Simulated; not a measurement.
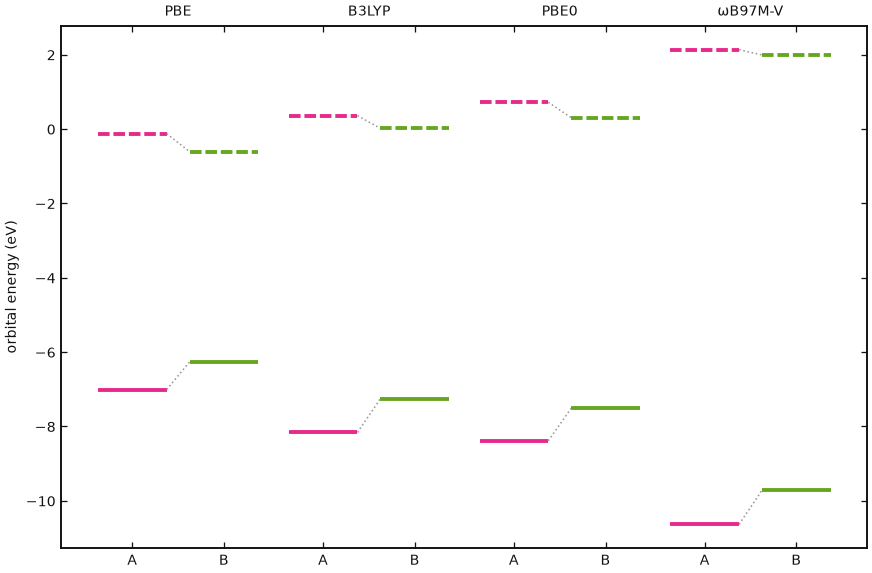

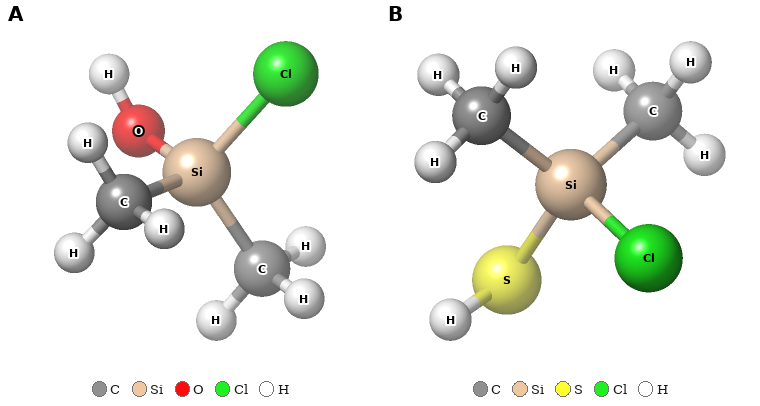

One change: A, C₂H₇ClOSi (SMILES C[Si](C)(O)Cl), becomes B, C₂H₇ClSSi (SMILES C[Si](C)(S)Cl). OH on Si is replaced by SH. HOMO (solid) and LUMO (dashed) computed in def2-TZVPP at PBE0-D4/def2-TZVP geometries, both minima by their frequencies, gas phase. Empty levels above zero depend strongly on the basis.

**What does the change do to HOMO and LUMO?**

PBE: the HOMO rises by 0.74 eV, the LUMO falls by 0.48 eV, and the separation goes from 6.88 to 5.66 eV. B3LYP: the HOMO rises by 0.91 eV, the LUMO falls by 0.34 eV, and the separation goes from 8.52 to 7.27 eV. PBE0: the HOMO rises by 0.87 eV, the LUMO falls by 0.41 eV, and the separation goes from 9.10 to 7.82 eV. ωB97M-V: the HOMO rises by 0.92 eV, the LUMO falls by 0.14 eV, and the separation goes from 12.77 to 11.71 eV.

**Do the functionals agree on the effect?**

They agree on the direction for both levels; the HOMO shift lies between 0.74 and 0.92 eV and the LUMO shift between −0.48 and −0.14 eV, while the separations themselves differ by up to 6.1 eV between functionals.
